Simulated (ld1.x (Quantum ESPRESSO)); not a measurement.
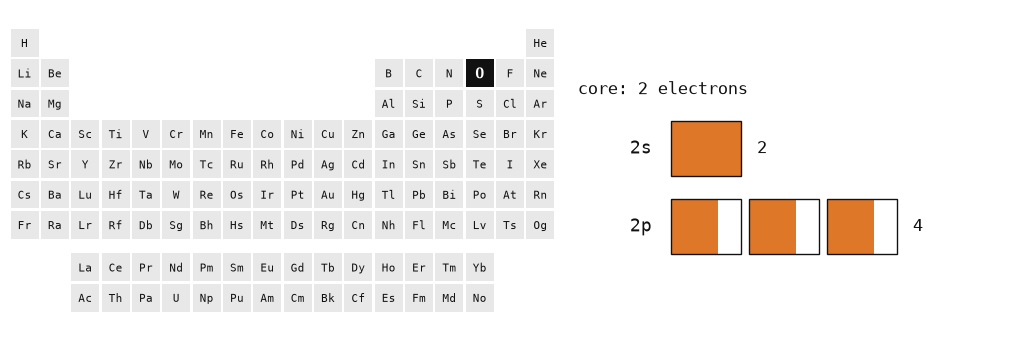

Left, the place of oxygen in the periodic table; right, the valence shells of the reference configuration: a box for each of the 2l + 1 orbitals, shaded by the share of the shell that is filled, with the electron count at the right.

**Run report: O, pseudopotential generation (part 1 of 2)**

Oxygen (O, Z = 8), core [He], reference valence 2s2 2p4, valence charge 6. Computed at this level: PAW potential, PBEsol, fully relativistic, made with ld1.x (Quantum ESPRESSO) 7.5.

**Input file**
```
 &input
   title='O', zed=8., rel=2, dft='PBESOL', iswitch=3,
   config='[He] 2s2 2p4 3d-2', rel_dist='average',
   nld=5, rlderiv=2.45, eminld=-4.0, emaxld=5.0, deld=0.02
 /
 &inputp
   pseudotype=3, lpaw=.true., tm=.true., lloc=-2, rcloc=1.75,
   nlcc=.true., new_core_ps=.true.,
   which_augfun='BESSEL', rmatch_augfun=0.70,
   file_pseudopw='O.UPF', file_wfcaegen='ae.wfc', file_wfcncgen='nc.wfc', file_beta='beta', file_chi='chi', file_wfcusgen='us.wfc'
 /
5
2S  1  0   2.00   0.00  0.85  0.90  0.0
2S  1  0   0.00   0.20  0.85  0.90  0.0
2P  2  1   4.00   0.00  1.70  2.25  0.0
2P  2  1   0.00  -0.20  1.70  2.25  0.0
3D  3  2  -2.00   0.30  1.40  1.80  0.0
 &test
   configts(1)='2s2 2p4'
 /
```

**Input of the test run**
```
 &input
   title='O', zed=8., rel=2, dft='PBESOL', iswitch=2,
   config='[He] 2s2 2p4 3d-2', rel_dist='average'
 /
 &test
   file_pseudo='O.UPF', nconf=8,
   configts(1)='2s2 2p4',
   configts(2)='2s2 2p3',
   configts(3)='2s2 2p2',
   configts(4)='2s2 2p1',
   configts(5)='2s2 2p0',
   configts(6)='2s0 2p6',
   configts(7)='2s1 2p5',
   configts(8)='2s2 2p3.5'
 /
```

Launched with:
```bash
ld1.x < O.in > O.out
```

**The program's output**
```
     Program LD1 v.7.5

     !!!!!!!!!!!!!!!!!!! WARNING !!!!!!!!!!!!!!!!!!!!!!!
     Message from routine ld1_readin:
     US requires at least two energies per channel 3D
     !!!!!!!!!!!!!!!!!!!!!!!!!!!!!!!!!!!!!!!!!!!!!!!!!!!

     !!!!!!!!!!!!!!!!!!! WARNING !!!!!!!!!!!!!!!!!!!!!!!
     Message from routine ld1_readin:
     US requires at least two energies per channel 3D
     !!!!!!!!!!!!!!!!!!!!!!!!!!!!!!!!!!!!!!!!!!!!!!!!!!!
     --------------------------- All-electron run ----------------------------

     O
     dirac relativistic calculation

     atomic number is  8.00
     dft =PBESOL   lsd =0 sic =0 latt =0  beta=0.20 tr2=1.0E-14
     Exchange-correlation= PBESOL
                           (   1   4  10   8   0   0   0)
     mesh =1095 r(mesh) =  99.04343 a.u. xmin = -7.00 dx = 0.01250
     1 Ry =  13.60569312 eV, c = 137.03599908

     n l j   nl                  e(Ry)          e(Ha)          e(eV)
     Spin orbit split results
     1 0 0.5 1S 1( 2.00)       -37.6871       -18.8436      -512.7594
     2 0 0.5 2S 1( 2.00)        -1.7498        -0.8749       -23.8079
     2 1 0.5 2P 1( 1.33)        -0.6613        -0.3307        -8.9978
     2 1 1.5 2P 1( 2.67)        -0.6586        -0.3293        -8.9614
     Averaged results
     1 0     1S 1( 2.00)       -37.6871       -18.8436      -512.7594
     2 0     2S 1( 2.00)        -1.7498        -0.8749       -23.8079
     2 1     2P 1( 4.00)        -0.6595        -0.3298        -8.9735

     final scf error:  8.7E-15 reached in  23 iterations

     Etot =    -149.498122 Ry,     -74.749061 Ha,   -2034.025570 eV

     Ekin =     149.237495 Ry,      74.618748 Ha,    2030.479560 eV
     Encl =    -355.485839 Ry,    -177.742919 Ha,   -4836.631235 eV
     Eh   =      72.768638 Ry,      36.384319 Ha,     990.067755 eV
     Exc  =     -16.018416 Ry,      -8.009208 Ha,    -217.941651 eV

     normalization and overlap integrals

     s(1S/1S) =  1.000000  <r> =   0.1999  <r2> =    0.0540  r(max) =   0.1298
     s(2S/2S) =  1.000000  <r> =   1.1424  <r2> =    1.5887  r(max) =   0.8677
     s(2P/2P) =  1.000000  <r> =   1.2638  <r2> =    2.1280  r(max) =   0.8151
     s(2P/2P) =  1.000000  <r> =   1.2660  <r2> =    2.1354  r(max) =   0.8151

     ------------------------ End of All-electron run ------------------------

     --------------------- Generating PAW atomic setup --------------------

      Generating local potential from pseudized AE potential:
      Matching radius rcloc =   1.7500
      Enforcing V''(0)=0 (lloc=-2)

      Local pseudo, rcloc= 1.769 Estimated cut-off energy=    10.02 Ry

      Computing core charge for nlcc:

       r > 0.34 : true rho core
      Core charge pseudized with two Bessel functions
      Integrated core pseudo-charge :   1.36

     Fully relativistic calculation: |psi|^2

     Wfc 2S LC norm =  0.99991468 SC norm =  0.00008503 missing  0.00000029
     Speed at rcutus      1.643 a.u.,  v/c =  0.011988,  (v/c)^2 =  0.00014370

     Wfc 2P LC norm =  0.99993239 SC norm =  0.00006749 missing  0.00000012
     Speed at rcutus      0.113 a.u.,  v/c =  0.000824,  (v/c)^2 = -0.00000068

     Wfc 2P LC norm =  0.99993256 SC norm =  0.00006648 missing  0.00000096
     Speed at rcutus      0.111 a.u.,  v/c =  0.000813,  (v/c)^2 = -0.00000066
      Wfc-us  2S rcutus= 0.901  Estimated cut-off energy=    55.12 Ry
      Wfc-us  2S rcutus= 0.901  Estimated cut-off energy=    58.88 Ry
      Wfc-us  2P rcutus= 2.272  Estimated cut-off energy=    15.83 Ry
      Wfc-us  2P rcutus= 2.272  Estimated cut-off energy=    15.82 Ry
      Wfc-us  2P rcutus= 2.272  Estimated cut-off energy=    26.95 Ry
      Wfc-us  2P rcutus= 2.272  Estimated cut-off energy=    26.87 Ry
      Wfc-us  3D rcutus= 1.814  Estimated cut-off energy=    30.98 Ry
      Wfc-us  3D rcutus= 1.814  Estimated cut-off energy=    30.98 Ry

     Required augmentation: BESSEL   radius:    0.700000
     Suggested rho cutoff for augmentation: 201.72 Ry

     Estimated PAW energy =  -40.635806 Ryd

     The PAW screened D coefficients
    -1.30442    -0.99956     0.00000     0.00000     0.00000     0.00000
     0.00000     0.00000
    -0.99956    -0.79050     0.00000     0.00000     0.00000     0.00000
     0.00000     0.00000
     0.00000     0.00000    -0.99696     0.00000    -0.59221     0.00000
     0.00000     0.00000
     0.00000     0.00000     0.00000    -0.99431     0.00000    -0.58921
     0.00000     0.00000
     0.00000     0.00000    -0.59221     0.00000    -0.45857     0.00000
     0.00000     0.00000
     0.00000     0.00000     0.00000    -0.58921     0.00000    -0.45129
     0.00000     0.00000
     0.00000     0.00000     0.00000     0.00000     0.00000     0.00000
    -0.06574     0.00000
     0.00000     0.00000     0.00000     0.00000     0.00000     0.00000
     0.00000    -0.06571

     The PAW descreened D coefficients (US)
    -0.73844    -0.55223     0.00000     0.00000     0.00000     0.00000
     0.00000     0.00000
    -0.55223    -0.43279     0.00000     0.00000     0.00000     0.00000
     0.00000     0.00000
     0.00000     0.00000     2.42372     0.00000     1.06796     0.00000
     0.00000     0.00000
     0.00000     0.00000     0.00000     2.41819     0.00000     1.07611
     0.00000     0.00000
     0.00000     0.00000     1.06796     0.00000     0.30199     0.00000
     0.00000     0.00000
     0.00000     0.00000     0.00000     1.07611     0.00000     0.31976
     0.00000     0.00000
     0.00000     0.00000     0.00000     0.00000     0.00000     0.00000
    -0.05733     0.00000
     0.00000     0.00000     0.00000     0.00000     0.00000     0.00000
     0.00000    -0.05824

     ------------------- End of pseudopotential generation -------------------

     --------------------------- All-electron run ----------------------------

     O
     dirac relativistic calculation

     atomic number is  8.00
     dft = SLA  PW   PSX  PSC   lsd =0 sic =0 latt =0  beta=0.20 tr2=1.0E-14
     Exchange-correlation=  SLA  PW   PSX  PSC
                           (   1   4  10   8   0   0   0)
     mesh =1095 r(mesh) =  99.04343 a.u. xmin = -7.00 dx = 0.01250
     1 Ry =  13.60569312 eV, c = 137.03599908

     n l j   nl                  e(Ry)          e(Ha)          e(eV)
     Spin orbit split results
     1 0 0.5 1S 1( 2.00)       -37.6871       -18.8436      -512.7594
     2 0 0.5 2S 1( 2.00)        -1.7498        -0.8749       -23.8079
     2 1 0.5 2P 1( 1.33)        -0.6613        -0.3307        -8.9978
     2 1 1.5 2P 1( 2.67)        -0.6586        -0.3293        -8.9614
     Averaged results
     1 0     1S 1( 2.00)       -37.6871       -18.8436      -512.7594
     2 0     2S 1( 2.00)        -1.7498        -0.8749       -23.8079
     2 1     2P 1( 4.00)        -0.6595        -0.3298        -8.9735

     final scf error:  8.7E-15 reached in  23 iterations

     Etot =    -149.498122 Ry,     -74.749061 Ha,   -2034.025570 eV

     Ekin =     149.237495 Ry,      74.618748 Ha,    2030.479560 eV
     Encl =    -355.485839 Ry,    -177.742919 Ha,   -4836.631235 eV
     Eh   =      72.768638 Ry,      36.384319 Ha,     990.067755 eV
     Exc  =     -16.018416 Ry,      -8.009208 Ha,    -217.941651 eV

     normalization and overlap integrals

     s(1S/1S) =  1.000000  <r> =   0.1999  <r2> =    0.0540  r(max) =   0.1298
     s(2S/2S) =  1.000000  <r> =   1.1424  <r2> =    1.5887  r(max) =   0.8677
     s(2P/2P) =  1.000000  <r> =   1.2638  <r2> =    2.1280  r(max) =   0.8151
     s(2P/2P) =  1.000000  <r> =   1.2660  <r2> =    2.1354  r(max) =   0.8151

     ------------------------ End of All-electron run ------------------------

     Computing logarithmic derivative in   2.46410
     Computing logarithmic derivative in   2.46410
     Computing the partial wave expansion
     R is outside the sphere for l=    0 j= 0.50
     R is outside the sphere for l=    0 j= 0.50
     R is outside the sphere for l=    1 j= 0.50
     R is outside the sphere for l=    1 j= 0.50
     R is outside the sphere for l=    1 j= 1.50
     R is outside the sphere for l=    1 j= 1.50
     R is outside the sphere for l=    2 j= 1.50
     R is outside the sphere for l=    2 j= 2.50

     ---------------------- Testing the pseudopotential ----------------------

     O
     dirac relativistic calculation

     atomic number is  8.00   valence charge is  6.00
     dft = SLA  PW   PSX  PSC   lsd =0 sic =0 latt =0  beta=0.20 tr2=1.0E-14
     mesh =1095 r(mesh) =  99.04343 xmin = -7.00 dx = 0.01250

     n l  j  nl             e AE (Ry)       e PS (Ry)    De AE-PS (Ry)
     1 0 0.5 2S   1( 2.00)       -1.74984       -1.74985        0.00000
     2 1 0.5 2P   1( 1.33)       -0.66132       -0.66132       -0.00000
     2 1 1.5 2P   1( 2.67)       -0.65865       -0.65865       -0.00000

     eps = 1.2E-17  iter =  4

     Etot =    -149.498122 Ry,     -74.749061 Ha,   -2034.025570 eV
     Etotps =   -40.635803 Ry,     -20.317902 Ha,    -552.878265 eV

     Ekin =      33.131075 Ry,      16.565537 Ha,     450.771238 eV
     Encl =     -85.073347 Ry,     -42.536673 Ha,   -1157.481849 eV
     Ehrt =      27.324888 Ry,      13.662444 Ha,     371.774038 eV
     Ecxc =     -16.018419 Ry,      -8.009209 Ha,    -217.941693 eV
     (Ecc =      -4.377154 Ry,      -2.188577 Ha,     -59.554218 eV)

     ---------------------- End of pseudopotential test ----------------------
```

**Output of the test run (extracts)**
```
     ---------------------- Testing the pseudopotential ----------------------

     O
     dirac relativistic calculation

     atomic number is  8.00   valence charge is  6.00
     dft =SLA  PW   PSX  PSC   lsd =0 sic =0 latt =0  beta=0.20 tr2=1.0E-14
     mesh =1095 r(mesh) =  99.04343 xmin = -7.00 dx = 0.01250

     n l  j  nl             e AE (Ry)       e PS (Ry)    De AE-PS (Ry)
     1 0 0.5 2S   1( 2.00)       -1.74984       -1.74985        0.00000
     2 1 0.5 2P   1( 1.33)       -0.66132       -0.66132       -0.00000
     2 1 1.5 2P   1( 2.67)       -0.65865       -0.65865       -0.00000

     eps = 1.4E-17  iter =  4

     Etot =    -149.498122 Ry,     -74.749061 Ha,   -2034.025570 eV
     Etotps =   -40.635803 Ry,     -20.317902 Ha,    -552.878265 eV

     Ekin =      33.131075 Ry,      16.565537 Ha,     450.771238 eV
     Encl =     -85.073347 Ry,     -42.536673 Ha,   -1157.481849 eV
     Ehrt =      27.324888 Ry,      13.662444 Ha,     371.774038 eV
     Ecxc =     -16.018419 Ry,      -8.009209 Ha,    -217.941693 eV
     (Ecc =      -4.377154 Ry,      -2.188577 Ha,     -59.554218 eV)

     ---------------------- End of pseudopotential test ----------------------

     ---------------------- Testing the pseudopotential ----------------------

     O
     dirac relativistic calculation

     atomic number is  8.00   valence charge is  6.00
     dft =SLA  PW   PSX  PSC   lsd =0 sic =0 latt =0  beta=0.20 tr2=1.0E-14
     mesh =1095 r(mesh) =  99.04343 xmin = -7.00 dx = 0.01250

     n l  j  nl             e AE (Ry)       e PS (Ry)    De AE-PS (Ry)
     1 0 0.5 2S   1( 2.00)       -2.90190       -2.90346        0.00156
     2 1 0.5 2P   1( 1.00)       -1.79266       -1.77245       -0.02021  !
     2 1 1.5 2P   1( 2.00)       -1.78943       -1.76923       -0.02021  !

     eps = 5.6E-15  iter = 13

     Etot =    -148.295716 Ry,     -74.147858 Ha,   -2017.665998 eV
     Etotps =   -39.441461 Ry,     -19.720731 Ha,    -536.628420 eV
     dEtot_ae =       1.202406 Ry
     dEtot_ps =       1.194342 Ry,   Delta E=       0.008065 Ry

     Ekin =      31.648519 Ry,      15.824259 Ha,     430.600035 eV
     Encl =     -76.807605 Ry,     -38.403803 Ha,   -1045.020706 eV
     Ehrt =      20.884977 Ry,      10.442488 Ha,     284.154587 eV
     Ecxc =     -15.167352 Ry,      -7.583676 Ha,    -206.362336 eV
     (Ecc =      -4.377154 Ry,      -2.188577 Ha,     -59.554218 eV)

     ---------------------- End of pseudopotential test ----------------------

     ---------------------- Testing the pseudopotential ----------------------

     O
     dirac relativistic calculation

     atomic number is  8.00   valence charge is  6.00
     dft =SLA  PW   PSX  PSC   lsd =0 sic =0 latt =0  beta=0.20 tr2=1.0E-14
     mesh =1095 r(mesh) =  99.04343 xmin = -7.00 dx = 0.01250

     n l  j  nl             e AE (Ry)       e PS (Ry)    De AE-PS (Ry)
     1 0 0.5 2S   1( 2.00)       -4.27248       -4.27678        0.00430
     2 1 0.5 2P   1( 0.67)       -3.17104       -3.10689       -0.06415  !
     2 1 1.5 2P   1( 1.33)       -3.16718       -3.10285       -0.06434  !

     eps = 8.5E-15  iter = 10

     Etot =    -145.835147 Ry,     -72.917573 Ha,   -1984.188253 eV
     Etotps =   -37.021367 Ry,     -18.510683 Ha,    -503.701352 eV
     dEtot_ae =       3.662975 Ry
     dEtot_ps =       3.614437 Ry,   Delta E=       0.048539 Ry

     Ekin =      28.854491 Ry,      14.427246 Ha,     392.585351 eV
     Encl =     -66.248904 Ry,     -33.124452 Ha,    -901.362259 eV
     Ehrt =      14.502155 Ry,       7.251077 Ha,     197.311867 eV
     Ecxc =     -14.129108 Ry,      -7.064554 Ha,    -192.236310 eV
     (Ecc =      -4.377154 Ry,      -2.188577 Ha,     -59.554218 eV)

     ---------------------- End of pseudopotential test ----------------------

     ---------------------- Testing the pseudopotential ----------------------

     O
     dirac relativistic calculation

     atomic number is  8.00   valence charge is  6.00
     dft =SLA  PW   PSX  PSC   lsd =0 sic =0 latt =0  beta=0.20 tr2=1.0E-14
     mesh =1095 r(mesh) =  99.04343 xmin = -7.00 dx = 0.01250

     n l  j  nl             e AE (Ry)       e PS (Ry)    De AE-PS (Ry)
     1 0 0.5 2S   1( 2.00)       -5.82328       -7.57056        1.74728  !
     2 1 0.5 2P   1( 0.33)       -4.76258       -4.76258        0.00000
     2 1 1.5 2P   1( 0.67)       -4.75800       -4.75800        0.00000

     eps = 3.7E-15  iter = 12

     Etot =    -141.887763 Ry,     -70.943882 Ha,   -1930.481367 eV
     Etotps =   -32.443022 Ry,     -16.221511 Ha,    -441.409800 eV
     dEtot_ae =       7.610359 Ry
     dEtot_ps =       8.192781 Ry,   Delta E=      -0.582423 Ry

     Ekin =      14.131519 Ry,       7.065759 Ha,     192.269105 eV
     Encl =     -38.925460 Ry,     -19.462730 Ha,    -529.607862 eV
     Ehrt =       4.056030 Ry,       2.028015 Ha,      55.185098 eV
     Ecxc =     -11.705111 Ry,      -5.852555 Ha,    -159.256142 eV
     (Ecc =      -4.377154 Ry,      -2.188577 Ha,     -59.554218 eV)

     ---------------------- End of pseudopotential test ----------------------
```

(Continued in part 2.) Outcome of the run: generated.

Cost: the calculation behind this took 1.7 s on one thread (processor not recorded).
